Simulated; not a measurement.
AlN₂H₄Cl: molecular dynamics (part 1 of 3)

System: AlN₂H₄Cl.
Method: RKS PBE/STO-3G.

It belongs to a series of runs on one base structure; here: dynamics from the last frame of an earlier run. Figures and captions count atoms from 1; the log counts them from 0 in places.

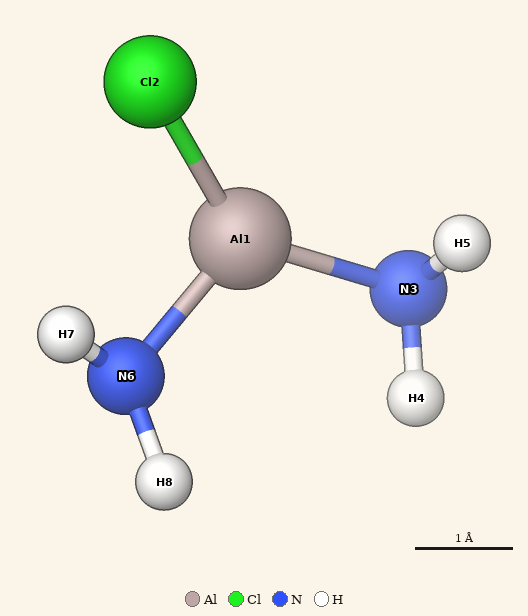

**Figure 1.** The structure as given in the input (ball-and-stick view, seen at a tilt; atoms are numbered from 1 in the order of the input). Sticks mark near contacts.

### Input
```yaml
crystal:
  periodic: [false, false, false]
  atoms:
    - { symbol: Al, position_ang: [-0.36461, -1.761727, 0.081954] }
    - { symbol: Cl, position_ang: [0.567666, 0.101814, 0.642784] }
    - { symbol: "N", position_ang: [0.084573, -3.66687, -0.369904] }
    - { symbol: H, position_ang: [-0.803025, -4.283795, -0.00446] }
    - { symbol: H, position_ang: [0.848186, -3.704628, 0.330014] }
    - { symbol: "N", position_ang: [-2.177812, -1.461135, 0.448259] }
    - { symbol: H, position_ang: [-2.109453, -0.591285, 0.818209] }
    - { symbol: H, position_ang: [-2.846231, -2.284951, 1.008567] }
basis:
  gaussian: { orbitals: STO-3G }
hamiltonian:
  xc: pbe
md:
  timestep: 0.25
  n_steps: 166
  ensemble: nvt_langevin
  temperature: 300.0
  initial_velocities: maxwell_boltzmann
  seed: 287165
  friction: 0.001
```

Run as:
```bash
dft run input.yaml --threads 1 --pin off --max-ram 2048MiB --backend cpu --events-out ev --progress --plain --runs-dir out
```

### What the program printed
```
Engine: dft, aarch64-unknown-linux-gnu
Functional definition: PBE
  parameter kappa = 0.804
  parameter beta = 0.06672455060314922
  exchange = pbe_x(kappa = kappa, mu = beta*pi^2/3)
  correlation = pbe_c(beta = beta)
423 factors; integrals over basis functions are off by at most 2.1e-5 eV
mean field evaluation 1: about -21890.8155 eV, gradient 4.2e1 eV
mean field evaluation 2: about -21830.4465 eV, gradient 1.3e2 eV
mean field evaluation 4: about -21896.9817 eV, gradient 9.2e0 eV
mean field evaluation 8: about -21897.2142 eV, gradient 2.1e-1 eV
mean field -21897.21434655 eV, -804.7077847709 hartree, gradient 6.0e-5 eV, S^2 0.000000; 0 other end points of the search recorded, 0 dependent functions left out
the calculation of the forces begins
reference -21897.21436882 eV, -804.7077855893 hartree; 24, 24 occupied and 8, 8 virtual orbitals, 423 factors
md step     0: t =     0.00 fs  T =   262.5 K  F+E_penalty+E_count = -21897.21434655 eV  E_kin = 0.271446 eV  (23 SCF iters)
these checks for a lower state are left out or cut short: starts, cluster_reference, orbital_swaps, neighbouring_geometries, increment
423 factors; integrals over basis functions are off by at most 2.1e-5 eV
mean field evaluation 16: about -21897.2992 eV, gradient 3.3e-1 eV
mean field -21897.23467910 eV, -804.7085319780 hartree, gradient 1.7e-5 eV, S^2 0.000000; 0 other end points of the search recorded, 0 dependent functions left out
the calculation of the forces begins
reference -21897.23470135 eV, -804.7085327958 hartree; 24, 24 occupied and 8, 8 virtual orbitals, 423 factors
md step     1: t =     0.25 fs  T =   278.2 K  F+E_penalty+E_count = -21897.23467910 eV  E_kin = 0.287672 eV  (21 SCF iters)
[... from here on the SCF iterations and repeated set-up lines of each step are left out, up to the last step ...]
md step     2: t =     0.50 fs  T =   342.7 K  F+E_penalty+E_count = -21897.30488004 eV  E_kin = 0.354333 eV  (20 SCF iters)
md step     3: t =     0.75 fs  T =   454.9 K  F+E_penalty+E_count = -21897.42129065 eV  E_kin = 0.470454 eV  (28 SCF iters)
md step     4: t =     1.00 fs  T =   596.4 K  F+E_penalty+E_count = -21897.57277795 eV  E_kin = 0.616706 eV  (28 SCF iters)
md step     5: t =     1.25 fs  T =   759.2 K  F+E_penalty+E_count = -21897.74204385 eV  E_kin = 0.785044 eV  (28 SCF iters)
md step     6: t =     1.50 fs  T =   917.4 K  F+E_penalty+E_count = -21897.91073169 eV  E_kin = 0.948659 eV  (27 SCF iters)
md step     7: t =     1.75 fs  T =  1051.5 K  F+E_penalty+E_count = -21898.06131724 eV  E_kin = 1.087374 eV  (27 SCF iters)
md step     8: t =     2.00 fs  T =  1159.4 K  F+E_penalty+E_count = -21898.17990216 eV  E_kin = 1.198883 eV  (27 SCF iters)
md step     9: t =     2.25 fs  T =  1228.9 K  F+E_penalty+E_count = -21898.25702517 eV  E_kin = 1.270770 eV  (27 SCF iters)
md step    10: t =     2.50 fs  T =  1262.4 K  F+E_penalty+E_count = -21898.28788598 eV  E_kin = 1.305411 eV  (27 SCF iters)
md step    11: t =     2.75 fs  T =  1242.5 K  F+E_penalty+E_count = -21898.27233692 eV  E_kin = 1.284888 eV  (27 SCF iters)
md step    12: t =     3.00 fs  T =  1198.6 K  F+E_penalty+E_count = -21898.21512587 eV  E_kin = 1.239500 eV  (27 SCF iters)
md step    13: t =     3.25 fs  T =  1109.6 K  F+E_penalty+E_count = -21898.12575221 eV  E_kin = 1.147367 eV  (27 SCF iters)
md step    14: t =     3.50 fs  T =  1005.6 K  F+E_penalty+E_count = -21898.01796212 eV  E_kin = 1.039893 eV  (27 SCF iters)
md step    15: t =     3.75 fs  T =   900.2 K  F+E_penalty+E_count = -21897.90859449 eV  E_kin = 0.930848 eV  (27 SCF iters)
md step    16: t =     4.00 fs  T =   817.9 K  F+E_penalty+E_count = -21897.81636184 eV  E_kin = 0.845769 eV  (28 SCF iters)
md step    17: t =     4.25 fs  T =   764.4 K  F+E_penalty+E_count = -21897.75781383 eV  E_kin = 0.790444 eV  (24 SCF iters)
md step    18: t =     4.50 fs  T =   748.5 K  F+E_penalty+E_count = -21897.74411487 eV  E_kin = 0.773978 eV  (20 SCF iters)
md step    19: t =     4.75 fs  T =   782.2 K  F+E_penalty+E_count = -21897.77830296 eV  E_kin = 0.808882 eV  (28 SCF iters)
md step    20: t =     5.00 fs  T =   858.1 K  F+E_penalty+E_count = -21897.85442741 eV  E_kin = 0.887310 eV  (28 SCF iters)
md step    21: t =     5.25 fs  T =   965.1 K  F+E_penalty+E_count = -21897.96004784 eV  E_kin = 0.998040 eV  (28 SCF iters)
md step    22: t =     5.50 fs  T =  1080.1 K  F+E_penalty+E_count = -21898.07891531 eV  E_kin = 1.116884 eV  (28 SCF iters)
md step    23: t =     5.75 fs  T =  1193.4 K  F+E_penalty+E_count = -21898.19527240 eV  E_kin = 1.234073 eV  (27 SCF iters)
md step    24: t =     6.00 fs  T =  1289.5 K  F+E_penalty+E_count = -21898.29626329 eV  E_kin = 1.333409 eV  (27 SCF iters)
md step    25: t =     6.25 fs  T =  1366.0 K  F+E_penalty+E_count = -21898.37395232 eV  E_kin = 1.412551 eV  (27 SCF iters)
md step    26: t =     6.50 fs  T =  1404.7 K  F+E_penalty+E_count = -21898.42467407 eV  E_kin = 1.452551 eV  (27 SCF iters)
md step    27: t =     6.75 fs  T =  1426.2 K  F+E_penalty+E_count = -21898.44771014 eV  E_kin = 1.474799 eV  (27 SCF iters)
md step    28: t =     7.00 fs  T =  1418.1 K  F+E_penalty+E_count = -21898.44466184 eV  E_kin = 1.466429 eV  (27 SCF iters)
md step    29: t =     7.25 fs  T =  1395.6 K  F+E_penalty+E_count = -21898.41816745 eV  E_kin = 1.443211 eV  (27 SCF iters)
md step    30: t =     7.50 fs  T =  1356.5 K  F+E_penalty+E_count = -21898.37133316 eV  E_kin = 1.402727 eV  (27 SCF iters)
md step    31: t =     7.75 fs  T =  1301.5 K  F+E_penalty+E_count = -21898.30700681 eV  E_kin = 1.345836 eV  (27 SCF iters)
md step    32: t =     8.00 fs  T =  1230.3 K  F+E_penalty+E_count = -21898.22912719 eV  E_kin = 1.272242 eV  (27 SCF iters)
md step    33: t =     8.25 fs  T =  1145.8 K  F+E_penalty+E_count = -21898.14226179 eV  E_kin = 1.184810 eV  (27 SCF iters)
md step    34: t =     8.50 fs  T =  1048.2 K  F+E_penalty+E_count = -21898.05096845 eV  E_kin = 1.083877 eV  (27 SCF iters)
md step    35: t =     8.75 fs  T =   962.4 K  F+E_penalty+E_count = -21897.96091234 eV  E_kin = 0.995243 eV  (24 SCF iters)
md step    36: t =     9.00 fs  T =   887.5 K  F+E_penalty+E_count = -21897.87906245 eV  E_kin = 0.917778 eV  (27 SCF iters)
md step    37: t =     9.25 fs  T =   827.2 K  F+E_penalty+E_count = -21897.81426748 eV  E_kin = 0.855339 eV  (27 SCF iters)
md step    38: t =     9.50 fs  T =   789.2 K  F+E_penalty+E_count = -21897.77579962 eV  E_kin = 0.816089 eV  (27 SCF iters)
md step    39: t =     9.75 fs  T =   784.9 K  F+E_penalty+E_count = -21897.77113905 eV  E_kin = 0.811600 eV  (27 SCF iters)
md step    40: t =    10.00 fs  T =   811.2 K  F+E_penalty+E_count = -21897.80442512 eV  E_kin = 0.838825 eV  (27 SCF iters)
md step    41: t =    10.25 fs  T =   871.1 K  F+E_penalty+E_count = -21897.87532991 eV  E_kin = 0.900805 eV  (27 SCF iters)
md step    42: t =    10.50 fs  T =   970.7 K  F+E_penalty+E_count = -21897.97824486 eV  E_kin = 1.003753 eV  (27 SCF iters)
md step    43: t =    10.75 fs  T =  1089.6 K  F+E_penalty+E_count = -21898.10353571 eV  E_kin = 1.126710 eV  (27 SCF iters)
md step    44: t =    11.00 fs  T =  1217.9 K  F+E_penalty+E_count = -21898.23960319 eV  E_kin = 1.259417 eV  (27 SCF iters)
md step    45: t =    11.25 fs  T =  1355.2 K  F+E_penalty+E_count = -21898.37382878 eV  E_kin = 1.401351 eV  (27 SCF iters)
md step    46: t =    11.50 fs  T =  1468.2 K  F+E_penalty+E_count = -21898.49336122 eV  E_kin = 1.518231 eV  (27 SCF iters)
md step    47: t =    11.75 fs  T =  1571.2 K  F+E_penalty+E_count = -21898.58766566 eV  E_kin = 1.624741 eV  (27 SCF iters)
md step    48: t =    12.00 fs  T =  1639.1 K  F+E_penalty+E_count = -21898.64827818 eV  E_kin = 1.694966 eV  (27 SCF iters)
md step    49: t =    12.25 fs  T =  1667.2 K  F+E_penalty+E_count = -21898.66984904 eV  E_kin = 1.723999 eV  (27 SCF iters)
md step    50: t =    12.50 fs  T =  1662.2 K  F+E_penalty+E_count = -21898.65104196 eV  E_kin = 1.718899 eV  (27 SCF iters)
md step    51: t =    12.75 fs  T =  1600.7 K  F+E_penalty+E_count = -21898.59461550 eV  E_kin = 1.655292 eV  (27 SCF iters)
md step    52: t =    13.00 fs  T =  1519.5 K  F+E_penalty+E_count = -21898.50832930 eV  E_kin = 1.571242 eV  (27 SCF iters)
md step    53: t =    13.25 fs  T =  1420.7 K  F+E_penalty+E_count = -21898.40384563 eV  E_kin = 1.469118 eV  (23 SCF iters)
md step    54: t =    13.50 fs  T =  1317.9 K  F+E_penalty+E_count = -21898.29689345 eV  E_kin = 1.362787 eV  (27 SCF iters)
md step    55: t =    13.75 fs  T =  1227.3 K  F+E_penalty+E_count = -21898.20443832 eV  E_kin = 1.269084 eV  (27 SCF iters)
md step    56: t =    14.00 fs  T =  1158.6 K  F+E_penalty+E_count = -21898.14186901 eV  E_kin = 1.198041 eV  (26 SCF iters)
md step    57: t =    14.25 fs  T =  1145.3 K  F+E_penalty+E_count = -21898.11962463 eV  E_kin = 1.184319 eV  (26 SCF iters)
md step    58: t =    14.50 fs  T =  1160.6 K  F+E_penalty+E_count = -21898.14042231 eV  E_kin = 1.200192 eV  (26 SCF iters)
md step    59: t =    14.75 fs  T =  1221.2 K  F+E_penalty+E_count = -21898.19885471 eV  E_kin = 1.262861 eV  (26 SCF iters)
md step    60: t =    15.00 fs  T =  1304.3 K  F+E_penalty+E_count = -21898.28310850 eV  E_kin = 1.348798 eV  (26 SCF iters)
md step    61: t =    15.25 fs  T =  1404.6 K  F+E_penalty+E_count = -21898.37819081 eV  E_kin = 1.452514 eV  (26 SCF iters)
md step    62: t =    15.50 fs  T =  1500.2 K  F+E_penalty+E_count = -21898.46986510 eV  E_kin = 1.551277 eV  (26 SCF iters)
md step    63: t =    15.75 fs  T =  1579.3 K  F+E_penalty+E_count = -21898.54668231 eV  E_kin = 1.633085 eV  (26 SCF iters)
md step    64: t =    16.00 fs  T =  1622.3 K  F+E_penalty+E_count = -21898.59979894 eV  E_kin = 1.677634 eV  (26 SCF iters)
md step    65: t =    16.25 fs  T =  1648.6 K  F+E_penalty+E_count = -21898.62484953 eV  E_kin = 1.704788 eV  (26 SCF iters)
md step    66: t =    16.50 fs  T =  1637.7 K  F+E_penalty+E_count = -21898.62012843 eV  E_kin = 1.693562 eV  (26 SCF iters)
md step    67: t =    16.75 fs  T =  1594.1 K  F+E_penalty+E_count = -21898.58605139 eV  E_kin = 1.648475 eV  (26 SCF iters)
md step    68: t =    17.00 fs  T =  1527.1 K  F+E_penalty+E_count = -21898.52576262 eV  E_kin = 1.579149 eV  (26 SCF iters)
md step    69: t =    17.25 fs  T =  1451.0 K  F+E_penalty+E_count = -21898.44363640 eV  E_kin = 1.500481 eV  (26 SCF iters)
md step    70: t =    17.50 fs  T =  1357.9 K  F+E_penalty+E_count = -21898.34490638 eV  E_kin = 1.404199 eV  (26 SCF iters)
md step    71: t =    17.75 fs  T =  1259.4 K  F+E_penalty+E_count = -21898.23695232 eV  E_kin = 1.302336 eV  (23 SCF iters)
md step    72: t =    18.00 fs  T =  1162.0 K  F+E_penalty+E_count = -21898.12896604 eV  E_kin = 1.201651 eV  (26 SCF iters)
md step    73: t =    18.25 fs  T =  1071.5 K  F+E_penalty+E_count = -21898.03113595 eV  E_kin = 1.108018 eV  (26 SCF iters)
md step    74: t =    18.50 fs  T =   998.3 K  F+E_penalty+E_count = -21897.95534387 eV  E_kin = 1.032280 eV  (26 SCF iters)
md step    75: t =    18.75 fs  T =   945.7 K  F+E_penalty+E_count = -21897.91311244 eV  E_kin = 0.977963 eV  (26 SCF iters)
md step    76: t =    19.00 fs  T =   951.0 K  F+E_penalty+E_count = -21897.91321481 eV  E_kin = 0.983372 eV  (26 SCF iters)
md step    77: t =    19.25 fs  T =   992.3 K  F+E_penalty+E_count = -21897.96049979 eV  E_kin = 1.026119 eV  (26 SCF iters)
md step    78: t =    19.50 fs  T =  1090.2 K  F+E_penalty+E_count = -21898.05373339 eV  E_kin = 1.127315 eV  (26 SCF iters)
md step    79: t =    19.75 fs  T =  1214.8 K  F+E_penalty+E_count = -21898.18354521 eV  E_kin = 1.256177 eV  (26 SCF iters)
md step    80: t =    20.00 fs  T =  1363.2 K  F+E_penalty+E_count = -21898.33631468 eV  E_kin = 1.409632 eV  (26 SCF iters)
md step    81: t =    20.25 fs  T =  1526.0 K  F+E_penalty+E_count = -21898.49738082 eV  E_kin = 1.577991 eV  (26 SCF iters)
md step    82: t =    20.50 fs  T =  1669.4 K  F+E_penalty+E_count = -21898.65180484 eV  E_kin = 1.726275 eV  (25 SCF iters)
md step    83: t =    20.75 fs  T =  1787.9 K  F+E_penalty+E_count = -21898.78666487 eV  E_kin = 1.848862 eV  (25 SCF iters)
md step    84: t =    21.00 fs  T =  1903.0 K  F+E_penalty+E_count = -21898.89164499 eV  E_kin = 1.967829 eV  (26 SCF iters)
md step    85: t =    21.25 fs  T =  1974.6 K  F+E_penalty+E_count = -21898.95833619 eV  E_kin = 2.041850 eV  (24 SCF iters)
md step    86: t =    21.50 fs  T =  2005.0 K  F+E_penalty+E_count = -21898.98154601 eV  E_kin = 2.073302 eV  (26 SCF iters)
md step    87: t =    21.75 fs  T =  1979.1 K  F+E_penalty+E_count = -21898.96016542 eV  E_kin = 2.046553 eV  (25 SCF iters)
md step    88: t =    22.00 fs  T =  1919.1 K  F+E_penalty+E_count = -21898.89887802 eV  E_kin = 1.984546 eV  (25 SCF iters)
md step    89: t =    22.25 fs  T =  1828.8 K  F+E_penalty+E_count = -21898.80762449 eV  E_kin = 1.891076 eV  (23 SCF iters)
md step    90: t =    22.50 fs  T =  1732.6 K  F+E_penalty+E_count = -21898.70162596 eV  E_kin = 1.791682 eV  (25 SCF iters)
md step    91: t =    22.75 fs  T =  1635.9 K  F+E_penalty+E_count = -21898.59996554 eV  E_kin = 1.691626 eV  (26 SCF iters)
md step    92: t =    23.00 fs  T =  1561.3 K  F+E_penalty+E_count = -21898.52209636 eV  E_kin = 1.614477 eV  (25 SCF iters)
md step    93: t =    23.25 fs  T =  1521.4 K  F+E_penalty+E_count = -21898.48497965 eV  E_kin = 1.573264 eV  (26 SCF iters)
md step    94: t =    23.50 fs  T =  1526.1 K  F+E_penalty+E_count = -21898.49627160 eV  E_kin = 1.578076 eV  (25 SCF iters)
md step    95: t =    23.75 fs  T =  1575.9 K  F+E_penalty+E_count = -21898.55328426 eV  E_kin = 1.629609 eV  (25 SCF iters)
md step    96: t =    24.00 fs  T =  1649.2 K  F+E_penalty+E_count = -21898.64393960 eV  E_kin = 1.705389 eV  (25 SCF iters)
md step    97: t =    24.25 fs  T =  1739.0 K  F+E_penalty+E_count = -21898.75008182 eV  E_kin = 1.798306 eV  (25 SCF iters)
md step    98: t =    24.50 fs  T =  1830.7 K  F+E_penalty+E_count = -21898.85195999 eV  E_kin = 1.893059 eV  (26 SCF iters)
md step    99: t =    24.75 fs  T =  1920.3 K  F+E_penalty+E_count = -21898.93326847 eV  E_kin = 1.985787 eV  (25 SCF iters)
md step   100: t =    25.00 fs  T =  1983.6 K  F+E_penalty+E_count = -21898.98356460 eV  E_kin = 2.051251 eV  (26 SCF iters)
md step   101: t =    25.25 fs  T =  2005.5 K  F+E_penalty+E_count = -21898.99786536 eV  E_kin = 2.073884 eV  (26 SCF iters)
md step   102: t =    25.50 fs  T =  1969.8 K  F+E_penalty+E_count = -21898.97495095 eV  E_kin = 2.036880 eV  (26 SCF iters)
md step   103: t =    25.75 fs  T =  1914.8 K  F+E_penalty+E_count = -21898.91731201 eV  E_kin = 1.980046 eV  (26 SCF iters)
md step   104: t =    26.00 fs  T =  1830.7 K  F+E_penalty+E_count = -21898.82995929 eV  E_kin = 1.893044 eV  (26 SCF iters)
md step   105: t =    26.25 fs  T =  1724.8 K  F+E_penalty+E_count = -21898.71954216 eV  E_kin = 1.783569 eV  (26 SCF iters)
md step   106: t =    26.50 fs  T =  1604.7 K  F+E_penalty+E_count = -21898.59402124 eV  E_kin = 1.659353 eV  (26 SCF iters)
md step   107: t =    26.75 fs  T =  1484.7 K  F+E_penalty+E_count = -21898.46253663 eV  E_kin = 1.535259 eV  (22 SCF iters)
md step   108: t =    27.00 fs  T =  1362.7 K  F+E_penalty+E_count = -21898.33601423 eV  E_kin = 1.409144 eV  (26 SCF iters)
md step   109: t =    27.25 fs  T =  1269.9 K  F+E_penalty+E_count = -21898.22564839 eV  E_kin = 1.313186 eV  (26 SCF iters)
md step   110: t =    27.50 fs  T =  1190.0 K  F+E_penalty+E_count = -21898.14207522 eV  E_kin = 1.230558 eV  (26 SCF iters)
md step   111: t =    27.75 fs  T =  1144.8 K  F+E_penalty+E_count = -21898.09423019 eV  E_kin = 1.183801 eV  (26 SCF iters)
md step   112: t =    28.00 fs  T =  1136.9 K  F+E_penalty+E_count = -21898.08660548 eV  E_kin = 1.175689 eV  (26 SCF iters)
md step   113: t =    28.25 fs  T =  1165.0 K  F+E_penalty+E_count = -21898.11856042 eV  E_kin = 1.204701 eV  (24 SCF iters)
md step   114: t =    28.50 fs  T =  1223.4 K  F+E_penalty+E_count = -21898.18628719 eV  E_kin = 1.265101 eV  (26 SCF iters)
md step   115: t =    28.75 fs  T =  1308.4 K  F+E_penalty+E_count = -21898.28175430 eV  E_kin = 1.352965 eV  (26 SCF iters)
md step   116: t =    29.00 fs  T =  1421.9 K  F+E_penalty+E_count = -21898.39470965 eV  E_kin = 1.470309 eV  (26 SCF iters)
md step   117: t =    29.25 fs  T =  1534.5 K  F+E_penalty+E_count = -21898.51433672 eV  E_kin = 1.586844 eV  (26 SCF iters)
md step   118: t =    29.50 fs  T =  1643.8 K  F+E_penalty+E_count = -21898.63030168 eV  E_kin = 1.699770 eV  (26 SCF iters)
md step   119: t =    29.75 fs  T =  1748.5 K  F+E_penalty+E_count = -21898.73380678 eV  E_kin = 1.808067 eV  (26 SCF iters)
md step   120: t =    30.00 fs  T =  1829.4 K  F+E_penalty+E_count = -21898.81731456 eV  E_kin = 1.891755 eV  (24 SCF iters)
md step   121: t =    30.25 fs  T =  1904.3 K  F+E_penalty+E_count = -21898.87471748 eV  E_kin = 1.969162 eV  (26 SCF iters)
md step   122: t =    30.50 fs  T =  1927.5 K  F+E_penalty+E_count = -21898.90079184 eV  E_kin = 1.993207 eV  (25 SCF iters)
md step   123: t =    30.75 fs  T =  1916.4 K  F+E_penalty+E_count = -21898.89252209 eV  E_kin = 1.981757 eV  (26 SCF iters)
md step   124: t =    31.00 fs  T =  1876.7 K  F+E_penalty+E_count = -21898.84840732 eV  E_kin = 1.940672 eV  (25 SCF iters)
md step   125: t =    31.25 fs  T =  1805.5 K  F+E_penalty+E_count = -21898.76907513 eV  E_kin = 1.867065 eV  (23 SCF iters)
md step   126: t =    31.50 fs  T =  1693.1 K  F+E_penalty+E_count = -21898.66074436 eV  E_kin = 1.750826 eV  (24 SCF iters)
md step   127: t =    31.75 fs  T =  1573.9 K  F+E_penalty+E_count = -21898.53636061 eV  E_kin = 1.627578 eV  (24 SCF iters)
md step   128: t =    32.00 fs  T =  1445.5 K  F+E_penalty+E_count = -21898.41390307 eV  E_kin = 1.494783 eV  (25 SCF iters)
md step   129: t =    32.25 fs  T =  1343.8 K  F+E_penalty+E_count = -21898.31461330 eV  E_kin = 1.389551 eV  (25 SCF iters)
md step   130: t =    32.50 fs  T =  1287.2 K  F+E_penalty+E_count = -21898.25832116 eV  E_kin = 1.331075 eV  (25 SCF iters)
md step   131: t =    32.75 fs  T =  1282.0 K  F+E_penalty+E_count = -21898.25754457 eV  E_kin = 1.325734 eV  (26 SCF iters)
md step   132: t =    33.00 fs  T =  1340.4 K  F+E_penalty+E_count = -21898.31435773 eV  E_kin = 1.386116 eV  (26 SCF iters)
md step   133: t =    33.25 fs  T =  1450.1 K  F+E_penalty+E_count = -21898.41933998 eV  E_kin = 1.499483 eV  (26 SCF iters)
md step   134: t =    33.50 fs  T =  1585.7 K  F+E_penalty+E_count = -21898.55353776 eV  E_kin = 1.639691 eV  (26 SCF iters)
md step   135: t =    33.75 fs  T =  1716.9 K  F+E_penalty+E_count = -21898.69420036 eV  E_kin = 1.775398 eV  (26 SCF iters)
md step   136: t =    34.00 fs  T =  1841.0 K  F+E_penalty+E_count = -21898.82056694 eV  E_kin = 1.903692 eV  (26 SCF iters)
md step   137: t =    34.25 fs  T =  1923.6 K  F+E_penalty+E_count = -21898.91712425 eV  E_kin = 1.989133 eV  (26 SCF iters)
md step   138: t =    34.50 fs  T =  1975.8 K  F+E_penalty+E_count = -21898.97404921 eV  E_kin = 2.043131 eV  (26 SCF iters)
md step   139: t =    34.75 fs  T =  1978.4 K  F+E_penalty+E_count = -21898.98729862 eV  E_kin = 2.045864 eV  (26 SCF iters)
md step   140: t =    35.00 fs  T =  1936.3 K  F+E_penalty+E_count = -21898.95785424 eV  E_kin = 2.002295 eV  (26 SCF iters)
md step   141: t =    35.25 fs  T =  1862.9 K  F+E_penalty+E_count = -21898.88975958 eV  E_kin = 1.926419 eV  (26 SCF iters)
md step   142: t =    35.50 fs  T =  1757.6 K  F+E_penalty+E_count = -21898.79009917 eV  E_kin = 1.817487 eV  (26 SCF iters)
md step   143: t =    35.75 fs  T =  1630.9 K  F+E_penalty+E_count = -21898.66881485 eV  E_kin = 1.686433 eV  (23 SCF iters)
md step   144: t =    36.00 fs  T =  1499.9 K  F+E_penalty+E_count = -21898.53704350 eV  E_kin = 1.551059 eV  (25 SCF iters)
md step   145: t =    36.25 fs  T =  1382.5 K  F+E_penalty+E_count = -21898.40729887 eV  E_kin = 1.429642 eV  (26 SCF iters)
md step   146: t =    36.50 fs  T =  1289.8 K  F+E_penalty+E_count = -21898.29339819 eV  E_kin = 1.333722 eV  (26 SCF iters)
md step   147: t =    36.75 fs  T =  1202.7 K  F+E_penalty+E_count = -21898.20897035 eV  E_kin = 1.243649 eV  (26 SCF iters)
md step   148: t =    37.00 fs  T =  1166.2 K  F+E_penalty+E_count = -21898.16571621 eV  E_kin = 1.205921 eV  (26 SCF iters)
md step   149: t =    37.25 fs  T =  1177.3 K  F+E_penalty+E_count = -21898.16870909 eV  E_kin = 1.217460 eV  (25 SCF iters)
```

The PBE/STO-3G dynamics run behind this (8 atoms in its input) needed 3.6 min on one thread of Arm Neoverse V2, with a peak memory of 0.082 GiB. The host was shared, so the time is rough. The program was a development build.
